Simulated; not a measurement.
**Run report: C₂H₃N, frequency calculation**

The run: frequency calculation of C₂H₃N (isocyanomethane), SMILES [C-]#[N+]C. Method and program: MP2/6-31G*, RHF.

The geometry was optimised with MP2/6-31G*. Figures and captions count atoms from 1; the log counts them from 0 in places.

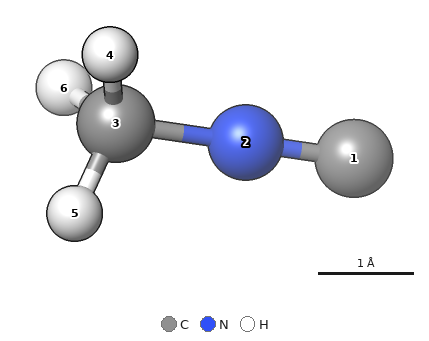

Fig. 1: The structure as given in the input (ball-and-stick view, seen at a tilt; atoms are numbered from 1 in the order of the input). Bond lengths as drawn: C–H 1.09 Å and C–N 1.19 to 1.43 Å.

The input
```yaml
crystal:
  periodic: [false, false, false]
  atoms:
    - symbol: C
      position_ang: [0.809970, -1.745963, 0.895713]
    - symbol: N
      position_ang: [0.356145, -0.767783, 0.393880]
    - symbol: C
      position_ang: [-0.187750, 0.404710, -0.207626]
    - symbol: H
      position_ang: [-1.135272, 0.159074, -0.689293]
    - symbol: H
      position_ang: [0.511277, 0.787900, -0.952385]
    - symbol: H
      position_ang: [-0.354381, 1.162062, 0.559701]
basis:
  gaussian: {orbitals: "6-31G*"}
correlation: {method: mp2}
phonons: {temperatures: {t_min: 298.15, t_max: 298.15, t_step: 1}}
```

Launch command:
```bash
dft run run.yaml --threads 1 --pin off --max-ram 3480MiB --events-out events.jsonl --progress --plain --runs-dir runs
```

Output
```
Functional definition: HF
  name "HF"
  exchange = exact_x
  correlation = 0
these checks for a lower state are left out or cut short: cluster_reference
582 factors; integrals over basis functions are off by at most 3.4e-4 eV
mean field evaluation 1: about -3587.8283 eV, gradient 1.9e1 eV
mean field evaluation 2: about -3587.8272 eV, gradient 1.9e1 eV
mean field evaluation 4: about -3588.9044 eV, gradient 4.2e0 eV
mean field evaluation 8: about -3588.9425 eV, gradient 5.5e-2 eV
mean field -3588.94250320 eV, -131.8912043198 hartree, gradient 1.7e-6 eV, S^2 0.000000; 0 other end points of the search recorded, 0 dependent functions left out
3 core orbitals not correlated: weight in the atoms' cores, before any rotation towards them, 1.000 or more for the frozen orbitals, at most 0.000 for the correlated occupied ones
reference -3588.94250320 eV, -131.8912043198 hartree; 8, 8 occupied and 40, 40 virtual orbitals, 582 factors
second order -10.93043293 eV of doubles, -0.00000000 eV of singles
the calculation of the forces begins
these checks for a lower state are left out or cut short: starts, cluster_reference, orbital_swaps, neighbouring_geometries, increment
582 factors; integrals over basis functions are off by at most 3.4e-4 eV
mean field evaluation 16: about -3588.9399 eV, gradient 7.2e-5 eV
mean field -3588.93835404 eV, -131.8910518412 hartree, gradient 1.4e-6 eV, S^2 0.000000; 0 other end points of the search recorded, 0 dependent functions left out
[... from here on the field's lines of each further geometry are left out, up to the last ...]
3 core orbitals not correlated: weight in the atoms' cores, before any rotation towards them, 1.000 or more for the frozen orbitals, at most 0.000 for the correlated occupied ones
reference -3588.94174971 eV, -131.8911766299 hartree; 8, 8 occupied and 40, 40 virtual orbitals, 582 factors
second order -10.93112130 eV of doubles, -0.00000000 eV of singles
the calculation of the forces begins
these checks for a lower state are left out or cut short: starts, cluster_reference, orbital_swaps, neighbouring_geometries, increment
582 factors; integrals over basis functions are off by at most 3.4e-4 eV
mean field -3588.94312448 eV, -131.8912271516 hartree, gradient 1.7e-6 eV, S^2 0.000000; 0 other end points of the search recorded, 0 dependent functions left out
3 core orbitals not correlated: weight in the atoms' cores, before any rotation towards them, 1.000 or more for the frozen orbitals, at most 0.000 for the correlated occupied ones
reference -3588.94312448 eV, -131.8912271516 hartree; 8, 8 occupied and 40, 40 virtual orbitals, 582 factors
second order -10.92974798 eV of doubles, -0.00000000 eV of singles
the calculation of the forces begins
Total energy: -3599.87293612 eV, -132.2928903210 hartree
Atom 0 at     0.809970    -1.745963     0.895713 Å, force    -0.000668     0.001317    -0.000686 eV/Å
Atom 1 at     0.356145    -0.767783     0.393880 Å, force     0.000554    -0.000974     0.000516 eV/Å
Atom 2 at    -0.187750     0.404710    -0.207626 Å, force    -0.000184     0.000344    -0.000180 eV/Å
Atom 3 at    -1.135272     0.159074    -0.689293 Å, force     0.000498     0.000039     0.000276 eV/Å
Atom 4 at     0.511277     0.787900    -0.952385 Å, force    -0.000317    -0.000273     0.000415 eV/Å
Atom 5 at    -0.354381     1.162062     0.559701 Å, force     0.000117    -0.000453    -0.000341 eV/Å
Dipole moment:    -0.310701     0.669756    -0.343597 e Å
Vibrations: 272.50 272.53 977.98 1180.05 1180.08 1508.31 1551.02 1551.04 2175.29 3130.12 3230.57 3230.58 cm⁻¹, zero-point energy 1.255964 eV
Checks for a lower state left out: cluster_reference
```

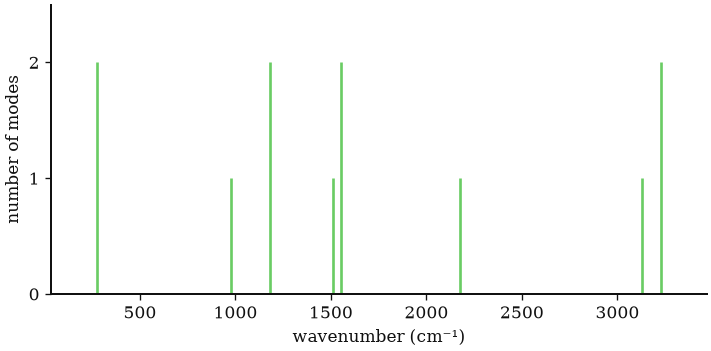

Fig. 2: Harmonic vibrational wavenumbers from the force constants; neighbouring modes closer than 13 cm⁻¹ are counted in one stick. 12 modes from 272 to 3231 cm⁻¹, none imaginary.

Key numbers

| quantity | value |
| --- | --- |
| outcome | converged |
| total energy | −132.292890 hartree |
| SCF energy | −131.891204 hartree |
| MP2 energy | −132.292890 hartree |
| correlation energy | −0.401686 hartree |
| basis functions | 51 |
| largest force | 0.002 eV/Å |
| SCF solution under orbital rotations | stable |
| zero-point energy | 0.046156 hartree |
| wavenumbers, lowest and highest | 272 and 3231 cm⁻¹ |
| hardware | 1 thread of Arm Neoverse V2, 24 GiB of memory available, shared host |
| wall time | 17 s |
| peak memory | 0.098 GiB |
